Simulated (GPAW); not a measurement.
# Ru chain with one Na atom in line: current against bias, fitted and tested on a withheld row

System: Ru chain with one Na atom in line, 16 Ru and 1 Na in the cell. Cell as run: a = 9.000, b = 9.000, c = 39.071 Å, angles 90.0, 90.0, 90.0°, 17 atoms. From the study “Ballistic transport through a Ru chain with one Na atom in line, from relaxation to T(E)”.

Method: GPAW LCAO, PAW setups; relaxation of the junction within the symmetry of its start, lead ends held; GPAW LCAO, PAW setups; Landauer transmission from Green's functions with principal layers (ASE), zero bias (GPAW 26.7.0). Settings shared by all rows: DZP basis, PBE, grid spacing 0.2 Å, smearing width 0.1 eV, energies (-2, 2, 0.025) eV, broadening 0.0001 eV, 1×1×2 SCF mesh, 10 k-points along the leads, period 11.25 Å, temperature 300 K. The leads kept an estimated spacing and the cell its length, so the junction may be under some tension or compression. The geometry comes from the orbital basis, which tends to overbind, and kept the symmetry of the start, so a structure of lower symmetry may lie lower. The run had no spin polarisation, so a magnetic state, which chains and small molecules with open shells often have, wasn't tested. The currents use the zero-bias T(E) throughout, which holds only while the bias is small against the distance to the nearest feature.

Current through one cell, from the zero-bias transmission. not self-consistent under bias; the bias window is split evenly.

The table, with one value held back:

```
bias (V)  current (μA)
     0.1          5.16
     0.2         10.31
     0.5             ?
       1         49.22
     1.5         71.57
       2         93.97
```

**Question.** What current should the row at bias = 0.5 V hold? Fit a suitable law to the other rows.

**Law.** With a transmission fixed at zero bias and a window split evenly, the current is odd in the bias: the first term is the conductance and the next ones follow the change of the transmission across the window. In symbols, I = c1 V + c3 V³ + c5 V⁵, with current in μA.

**Fit.** Least squares on 5 rows gives c1 = 51.1787, c3 = -2.1911 and c5 = 0.28582.

```
bias (V)  computed     fit  computed − fit
     0.1      5.16   5.116           0.044
     0.2     10.31  10.218           0.092
       1     49.22  49.273          -0.053
     1.5     71.57  71.544           0.026
       2     93.97  93.975          -0.005
```

In this fit the linear term is a conductance of 0.661 G₀ (G₀ = 77.48 μS).

**Prediction.** At bias = 0.5 V the law predicts 25.324 μA. The computed value is 25.47 μA, 0.146 above the prediction (0.6 % of it). The row lies between fitted rows, so this is an interpolation. The miss is 2.8 times the rms residual of the fit, 0.053.

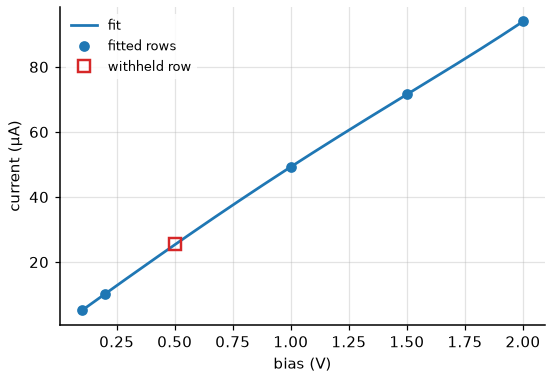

The rows, the fitted law and the withheld row.

Run time: 4.3 min on 1 thread of Arm Neoverse V2, shared host (GPAW, transmission, PBE, LCAO, NaRu16, 17 atoms, k-mesh 1×1×2, basis dzp, transverse mesh 1×1).

[Logs are printed without paths, hosts, clocks, repeated set-up lines and the standing remarks that a program may print on its own settings, such as how far it seeks lower states.]

[Hosts, paths, dates, database ids (printed as entryN), source tags and the programs' standing remarks are cut or masked in the printed files.]
